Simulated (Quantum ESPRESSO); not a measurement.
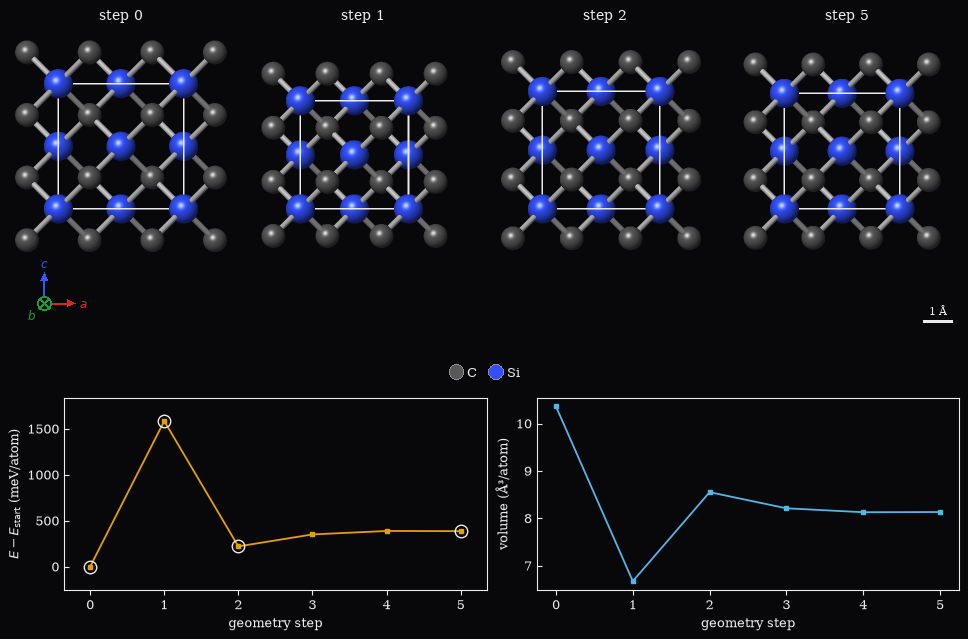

Frames of a relaxation of a crystal of SiC (a generated structure, set up in F-43m), marked on the history of the run. The picture is a ball-and-stick view of the conventional cell (4 times the calculation's cell), seen along the b axis. Lengths and directions refer to the drawn axes.

The run lets cell and atoms move.

Theory: Quantum ESPRESSO, Kohn-Sham DFT of a periodic cell, LDA, PseudoDojo 0.4.1 SR LDA standard.

Input
```
&CONTROL
  calculation = 'vc-relax'
  prefix = 'pwscf'
  outdir = './tmp'
  pseudo_dir = './pseudo'
  tprnfor = .true.
  tstress = .true.
  disk_io = 'low'
  nstep = 40
  forc_conv_thr = 0.0004
  etot_conv_thr = 1d-05
/
&SYSTEM
  ibrav = 0
  nat = 2
  ntyp = 2
  ecutwfc = 82
  nbnd = 9
  occupations = 'fixed'
/
&ELECTRONS
  conv_thr = 4d-10
  electron_maxstep = 120
  mixing_beta = 0.5
/
&IONS
  ion_dynamics = 'bfgs'
/
&CELL
  cell_dynamics = 'bfgs'
  press = 750
  press_conv_thr = 0.3
/
ATOMIC_SPECIES
C     12.0110 C.upf
Si    28.0850 Si.upf
CELL_PARAMETERS angstrom
   0.0000000000    2.1800000000    2.1800000000
   2.1800000000    0.0000000000    2.1800000000
   2.1800000000    2.1800000000    0.0000000000
ATOMIC_POSITIONS crystal
C      0.2500000000    0.2500000000    0.2500000000
Si     0.0000000000    0.0000000000    0.0000000000
K_POINTS automatic
13 13 13 0 0 0
```

Launched with:
```bash
OMP_NUM_THREADS=1 pw.x -in pw.in > pw.out
```

Question: Describe the path.

Answer: Over 5 geometry steps the energy rises by 387 meV per atom. With the target pressure of 75 GPa, the enthalpy E + pV changes by −656 meV per atom. All forces vanish by symmetry, so only the cell relaxes. Pressure: −5.25 GPa at the start and 75.00 GPa at the end. No atom moves by more than 0.005 Å relative to the cell. Cell: a = b = c 4.360 → 4.022 Å (−7.7 %). Volume −21.5 %. Some distances before and after: C–Si 1.888 → 1.742 Å. The space group stays F-43m (No. 216). From step 0 to 1: volume −35.6 %, energy +1585 meV per atom. From step 1 to 2: volume +28.2 %, energy −1364 meV per atom. From step 2 to 5: volume −4.9 %, energy +166 meV per atom.

```tsv
step	E − E(0), meV/atom	pressure, GPa	volume, Å³/atom
0	0.00	-5.25	10.360
1	1584.52	204.42	6.673
2	220.60	52.62	8.553
3	350.84	70.44	8.212
4	388.53	75.25	8.129
5	386.53	75.00	8.133
```

The LDA cell relaxation behind this (2 atoms in its input) took 1.7 min of wall time on one thread of Intel Xeon Platinum 8375C (Ice Lake). The host was shared with other jobs, which can slow a run. Quantum ESPRESSO was version 7.5.
